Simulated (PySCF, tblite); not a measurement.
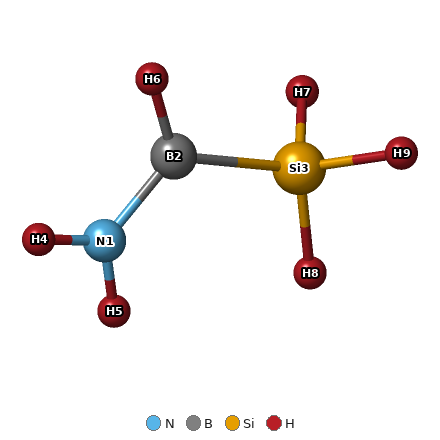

BSiNH₆, SMILES NB[SiH3]. Vertical core-electron binding energies by ΔSCF (SCAN, pcX-2 on the ionised atom, pcseg-1 elsewhere, spin-free X2C; PySCF 2.14.0, at a GFN2-xTB geometry (a minimum by its frequencies)), gas phase, against the vacuum level. One atom of each kind was ionised; within a panel, areas follow the number of like atoms and 2j + 1 (2p levels are split by first-order spin-orbit coupling, an approximation), each panel is scaled alone, Gaussians of 0.4 eV full width. Only the regions named are shown.

Predict the Si 2p and Si 1s photoelectron lines.

Answer.
```csv
level,atoms,binding energy (eV)
Si 2p1/2,Si3,106.6
Si 2p3/2,Si3,106.0
Si 1s,Si3,1845.6
```

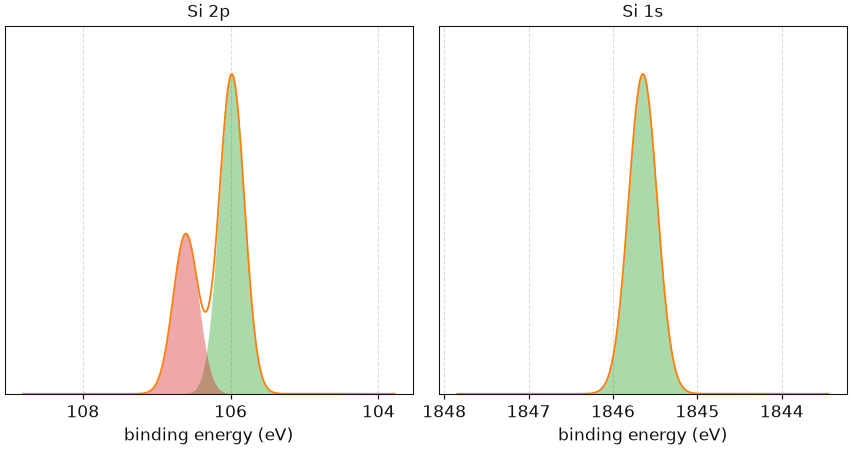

Caveats: the tight-binding geometry is rougher than a DFT one and adds to the error.

Wall times with 9 atoms in the input: PySCF, 10 s, on one thread of Arm Neoverse V2. The hosts were shared, so the times are rough.
